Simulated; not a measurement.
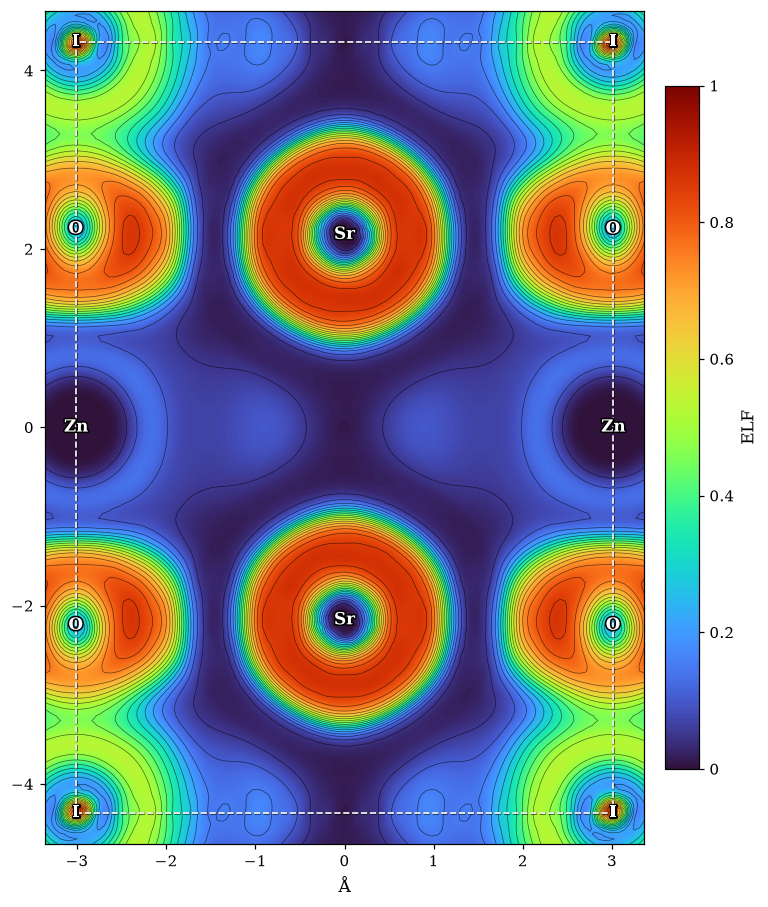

Sr2ZnIO6. Electron localisation function on the (010) plane of the conventional cell.

Space group I4/m; built by placing these elements on a known structure type; not relaxed (largest force 0.7 eV/Å); computed pressure about −17 GPa in this cell; computed without spin polarisation.

Computed with DFT, PAW plane waves, r2SCAN.

```
I O Sr Zn
1.0
     0.00000    6.02443    0.00000
     6.02443    0.00000    0.00000
     0.00000    0.00000   -8.64523
I O Sr Zn
2 12 4 2
Direct
  0.00000 0.00000 0.50000
  0.50000 0.50000 0.00000
  0.00000 0.00000 0.74300
  0.50000 0.50000 0.24300
  0.00000 0.00000 0.25700
  0.50000 0.50000 0.75700
  0.22380 0.29340 0.00000
  0.72380 0.79340 0.50000
  0.79340 0.27620 0.50000
  0.29340 0.77620 0.00000
  0.27620 0.20660 0.50000
  0.77620 0.70660 0.00000
  0.20660 0.72380 0.50000
  0.70660 0.22380 0.00000
  0.50000 0.00000 0.75000
  0.00000 0.50000 0.25000
  0.00000 0.50000 0.75000
  0.50000 0.00000 0.25000
  0.00000 0.00000 0.00000
  0.50000 0.50000 0.50000
```

### Interpret the plot.

The section cuts through I, O, Sr and Zn sites.
I–O (2.10 Å): the ELF peaks at about 0.70 in the valence shell of O, 0.6 Å from its nucleus, and drops to about 0.45 between the two atoms.
Zn–O (2.22 Å): the ELF peaks at about 0.75 in the valence shell of O, 0.6 Å from its nucleus, and drops to about 0.10 between the two atoms (no localised pair shows between them).
Sr–O (3.01 Å): the ELF is about 0 at the midpoint (no localised pair shows between them).
The features right at Sr lie inside the PAW spheres, where the map follows smoothed inner orbitals and isn't to be read closely.

The run behind this (10 atoms in its input) took 38 s on one thread (processor not recorded). The program was a development build.
